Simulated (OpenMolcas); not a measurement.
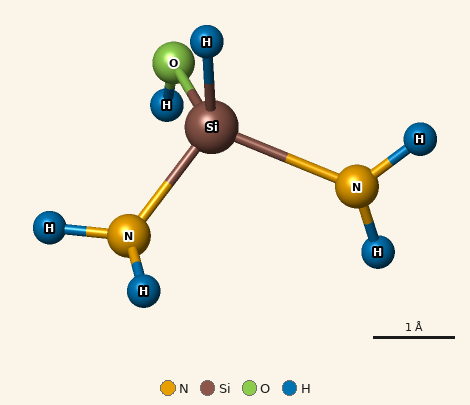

Fig. 1: The structure (ball-and-stick view, seen at a tilt). Bond lengths as drawn: H–N 1.01 Å, H–O 0.96 Å, H–Si 1.48 Å, N–Si 1.71 to 1.96 Å and O–Si 1.65 Å.

# Run report: SiN$_{2}$H$_{6}$O, single-point calculation (part 1 of 3)

SiN$_{2}$H$_{6}$O, SMILES N[SiH](N)O, computed with MC-PDFT (ftPBE)/def2-SVP (OpenMolcas 26.06).

A bond length was changed on purpose from its optimised value.

### The input
```
&GATEWAY
  BasLib=$CurrDir
  BasisSet
  N.def2-SVP....
  N1 -0.664382 1.415795 -0.251828 angstrom
  N3 -0.248600 -1.249800 0.847400 angstrom
  End of Basis
  BasisSet
  Si.def2-SVP....
  Si2 0.603418 0.285995 -0.026928 angstrom
  End of Basis
  BasisSet
  O.def2-SVP....
  O4 1.317818 0.081995 -1.498228 angstrom
  End of Basis
  BasisSet
  H.def2-SVP....
  H5 -0.509582 2.236595 -0.814228 angstrom
  H6 -1.302082 1.605595 0.504172 angstrom
  H7 1.753818 0.659795 0.829972 angstrom
  H8 -1.123500 -1.625000 0.519700 angstrom
  H9 0.302300 -1.942900 1.325300 angstrom
  H10 0.731918 -0.117105 -2.230628 angstrom
  End of Basis

&SEWARD

&RASSCF
  FileOrb=$CurrDir/step2.RasOrb
  Spin=1
  Nactel=2 0 0
  Inactive=20
  Ras2=2
  OrbListing=Few

&MCPDFT
  KSDFT=FT:PBE
```

Run on 1 thread of Arm Neoverse V2, 24 GiB of memory available, shared host.

Command:
```bash
export MOLCAS_MEM=1860
pymolcas step8.inp > step8.log
```

### What the program printed
```
--- Start Module: gateway ---

                                              &GATEWAY

                       available to each process: 1.9 GB of memory, 1 thread

 Basis Set     1 Label: N.DEF2-SVP....
 Basis set is read from library:.
 basistype.tbl is not found

 Basis Set     2 Label: SI.DEF2-SVP....
 Basis set is read from library:.
 basistype.tbl is not found

 Basis Set     3 Label: O.DEF2-SVP....
 Basis set is read from library:.
 basistype.tbl is not found

 Basis Set     4 Label: H.DEF2-SVP....
 Basis set is read from library:.
 basistype.tbl is not found

++    Symmetry information:
      ---------------------

                    Character Table for C1

                             E
                    a        1  x, y, xy, Rz, z, xz, Ry, yz, Rx, I
--

++    Basis set information:
      ----------------------

      Basis set label: N.DEF2-SVP.........

      Electronic valence basis set:
      ------------------
      Associated Effective Charge   7.000000 au
      Associated Actual Charge      7.000000 au
      Nuclear Model: Point charge

      Shell  nPrim  nBasis  Cartesian Spherical Contaminant
         s       7       3        X
         p       4       2        X
         d       1       1                 X

      Basis set label: SI.DEF2-SVP.........

      Electronic valence basis set:
      ------------------
      Associated Effective Charge  14.000000 au
      Associated Actual Charge     14.000000 au
      Nuclear Model: Point charge

      Shell  nPrim  nBasis  Cartesian Spherical Contaminant
         s      10       4        X
         p       7       3        X
         d       1       1                 X

      Basis set label: O.DEF2-SVP.........

      Electronic valence basis set:
      ------------------
      Associated Effective Charge   8.000000 au
      Associated Actual Charge      8.000000 au
      Nuclear Model: Point charge

      Shell  nPrim  nBasis  Cartesian Spherical Contaminant
         s       7       3        X
         p       4       2        X
         d       1       1                 X

      Basis set label: H.DEF2-SVP.........

      Electronic valence basis set:
      ------------------
      Associated Effective Charge   1.000000 au
      Associated Actual Charge      1.000000 au
      Nuclear Model: Point charge

      Shell  nPrim  nBasis  Cartesian Spherical Contaminant
         s       4       2        X
         p       1       1        X
--

++    Molecular structure info:
      -------------------------

                    ************************************************
                    **** Cartesian Coordinates / bohr, angstrom ****
                    ************************************************

     Center  Label                x              y              z                     x              y              z
        1      N1              -1.255500       2.675465      -0.475886             -0.664382       1.415795      -0.251828
        2      N3              -0.469786      -2.361780       1.601354             -0.248600      -1.249800       0.847400
        3      SI2              1.140295       0.540452      -0.050887              0.603418       0.285995      -0.026928
        4      O4               2.490315       0.154948      -2.831241              1.317818       0.081995      -1.498228
        5      H5              -0.962970       4.226552      -1.538668             -0.509582       2.236595      -0.814228
        6      H6              -2.460578       3.034135       0.952747             -1.302082       1.605595       0.504172
        7      H7               3.314236       1.246832       1.568420              1.753818       0.659795       0.829972
        8      H8              -2.123107      -3.070805       0.982091             -1.123500      -1.625000       0.519700
        9      H9               0.571264      -3.671549       2.504454              0.302300      -1.942900       1.325300
       10      H10              1.383125      -0.221296      -4.215276              0.731918      -0.117105      -2.230628

                    ***************************************
                    *    InterNuclear Distances / bohr    *
                    ***************************************

               1 N1            2 N3            3 SI2           4 O4            5 H5            6 H6
    1 N1       0.000000
    2 N3       5.505098        0.000000
    3 SI2      3.237088        3.707453        0.000000
    4 O4       5.092331        5.894405        3.114729        0.000000
    5 H5       1.902880        7.314990        4.497171        5.493076        0.000000
    6 H6       1.903116        5.787905        4.493553        6.864374        3.141948        0.000000
    7 H7       5.206022        5.228956        2.801275        4.607393        6.068543        6.076346
    8 H8       5.991499        1.902544        4.975742        6.799312        7.807148        6.114330
    9 H9       7.245970        1.901281        4.959286        6.840649        9.004483        7.521041
   10 H10      5.416327        6.469013        4.240444        1.811901        5.696644        7.216671

               7 H7            8 H8            9 H9           10 H10
    7 H7       0.000000
    8 H8       6.967817        0.000000
    9 H9       5.708811        3.152479        0.000000
   10 H10      6.271820        6.886652        7.597245        0.000000

                    *******************************************
                    *    InterNuclear Distances / angstrom    *
                    *******************************************

               1 N1            2 N3            3 SI2           4 O4            5 H5            6 H6
    1 N1       0.000000
    2 N3       2.913172        0.000000
    3 SI2      1.712993        1.961900        0.000000
    4 O4       2.694745        3.119185        1.648244        0.000000
    5 H5       1.006960        3.870926        2.379801        2.906811        0.000000
    6 H6       1.007086        3.062827        2.377886        3.632470        1.662647        0.000000
    7 H7       2.754908        2.767044        1.482371        2.438127        3.211335        3.215464
    8 H8       3.170564        1.006783        2.633050        3.598041        4.131365        3.235564
    9 H9       3.834402        1.006115        2.624341        3.619915        4.764967        3.979964
   10 H10      2.866197        3.423254        2.243946        0.958817        3.014534        3.818898

               7 H7            8 H8            9 H9           10 H10
    7 H7       0.000000
    8 H8       3.687210        0.000000
    9 H9       3.020973        1.668220        0.000000
   10 H10      3.318904        3.644260        4.020289        0.000000

                    **************************************
                    *    Valence Bond Angles / degree    *
                    **************************************
                          Atom centers                 Phi
                      5 H5       1 N1       6 H6       111.28
                      8 H8       2 N3       9 H9       111.94
--

            Nuclear Potential Energy            179.99377347 au

--- Stop Module: gateway /rc=_RC_ALL_IS_WELL_ ---

--- Start Module: seward ---

                                              &SEWARD

                       available to each process: 1.9 GB of memory, 1 thread

               SEWARD will generate:
                  Multipole Moment integrals up to order  2
                  Kinetic Energy integrals
                  Nuclear Attraction integrals (point charge)
                  One-Electron Hamiltonian integrals
                  Velocity integrals
                  Orbital angular momentum around (  0.6061   0.3018  -0.3934 )
                  Velocity quadrupole around (  0.6061   0.3018  -0.3934 )
                  Two-Electron Repulsion integrals

                   Integrals are discarded if absolute value <: 1.00E-14
                   Integral cutoff threshold is set to       <: 1.00E-16

            Nuclear Potential Energy            179.99377347 au

      Basis set specifications :
      Symmetry species         a
      Basis functions           90

--- Stop Module: seward /rc=_RC_ALL_IS_WELL_ ---
--- Module seward spent 2 seconds ---

--- Start Module: rasscf ---

                                              &RASSCF

                       available to each process: 1.9 GB of memory, 1 thread

      Header of the ONEINT file:
      --------------------------

      OrdInt status: non-squared

      Cartesian coordinates in angstrom:
      -----------------------------------------------------
      No.  Label        X            Y            Z
      -----------------------------------------------------
       1   N1        -0.66438200   1.41579500  -0.25182800
       2   N3        -0.24860000  -1.24980000   0.84740000
       3   SI2        0.60341800   0.28599500  -0.02692800
       4   O4         1.31781800   0.08199500  -1.49822800
       5   H5        -0.50958200   2.23659500  -0.81422800
       6   H6        -1.30208200   1.60559500   0.50417200
       7   H7         1.75381800   0.65979500   0.82997200
       8   H8        -1.12350000  -1.62500000   0.51970000
       9   H9         0.30230000  -1.94290000   1.32530000
      10   H10        0.73191800  -0.11710500  -2.23062800
      -----------------------------------------------------
      Nuclear repulsion energy =  179.99377347

++    Wave function specifications:
      -----------------------------

      Number of closed shell electrons          40
      Number of electrons in active shells       2
      Max number of holes in RAS1 space          0
      Max nr of electrons in RAS3 space          0
      Number of inactive orbitals               20
      Number of active orbitals                  2
      Number of secondary orbitals              68
      Spin quantum number                      0.0
      State symmetry                             1
--

++    Orbital specifications:
      -----------------------

      Symmetry species                           1
                                                 a
      Frozen orbitals                            0
      Inactive orbitals                         20
      Active orbitals                            2
      RAS1 orbitals                              0
      RAS2 orbitals                              2
      RAS3 orbitals                              0
      Secondary orbitals                        68
      Deleted orbitals                           0
      Number of basis functions                 90
--

++    CI expansion specifications:
      ----------------------------

      Number of CSFs                             3
      Number of spin combinations                3
      Number of determinants                     4
      Number of root(s) required                 1
      Root chosen for geometry opt.              1
      CI root used                               1

      highest root included in the CI            1
      max. size of the explicit Hamiltonian      3
--

++    Optimization specifications:
      ----------------------------

      RASSCF algorithm: Conventional
      Maximum number of macro iterations       200
      Maximum number of SX iterations          100
      Threshold for RASSCF energy            1.000E-08
      Threshold for max MO rotation          1.000E-01
      Threshold for max BLB element          1.000E-04
      Level shift parameter                  5.000E-01
      Make Quasi-Newton update
--

      The MO-coefficients are taken from the file:
      step2.RasOrb
      Title: RASSCF average (pseudo-natural) orbitals

      Total molecular charge    0.00

      ************************************************************************************************************************
      *                                            Wave function control section                                             *
      ************************************************************************************************************************

                                         RASSCF iterations: Energy and convergence statistics
                                         ----------------------------------------------------

          iter iter root      energy       change     param      element    value   shift minimum  type update hh:mm:ss
 Nr of preliminary CI iterations:   1
        1   1    5    1  -476.05652919    0.00E+00   2.11E-05   11  22 1  6.49E-06   0.00   0.00    SX    NO    0:00:00
        2   1    4    1  -476.05652919   -5.00E-10   1.04E-05   20  22 1 -2.39E-06   0.00   0.00    SX    NO    0:00:00
        3   1    4    1  -476.05652919   -1.37E-10  -8.28E-06   20  22 1 -1.33E-06   0.00   0.00    SX    NO    0:00:00
        4   1    4    1  -476.05652919   -5.73E-11  -6.94E-06   20  22 1 -6.71E-07   0.00   0.00    SX    NO    0:00:00
      Convergence after  4 iterations
        5   1    4    1  -476.05652919   -3.14E-11  -6.94E-06   11  22 1  4.48E-07   0.00   0.00    SX    NO    0:00:00

      ************************************************************************************************************************
                                                      Wave function printout:
                       occupation of active orbitals, and spin coupling of open shells (u,d: Spin up or down)
      ************************************************************************************************************************

      Note: transformation to natural orbitals
      has been made, which may change the order of the CSFs.

      printout of CI-coefficients larger than  0.05 for root  1
      energy=    -476.056529
      conf/sym  11     Coeff  Weight
             1  20   0.99419 0.98842
             3  02  -0.10763 0.01158

      Natural orbitals and occupation numbers for root  1
      sym 1:   1.976832   0.023168

      ************************************************************************************************************************
      *                                                    Final results                                                     *
      ************************************************************************************************************************

++    Final optimization conditions:
      ------------------------------

      Average CI energy                            -476.05652919
      RASSCF energy for state  1                   -476.05652919
      Super-CI energy                                -0.00000000
      RASSCF energy change                           -0.00000000
      Max change in MO coefficients               8.218E-06
      Max non-diagonal density matrix element    -6.935E-06
      Maximum BLB matrix element                  4.485E-07
      (orbital pair  11,  22 in symmetry   1)
      Norm of electronic gradient            2.303E-06
--

      Final state energy(ies):
      ------------------------

::    RASSCF root number  1 Total energy:   -476.05652919

++    Molecular orbitals:
      -------------------

      Pseudonatural active orbitals and approximate occupation numbers

      Molecular orbitals for symmetry species 1: a
```

Timing: the OpenMolcas run behind this (10 atoms in its input) needed 6.3 s of wall time on one thread of Arm Neoverse V2. The machine was shared, so the time is rough.
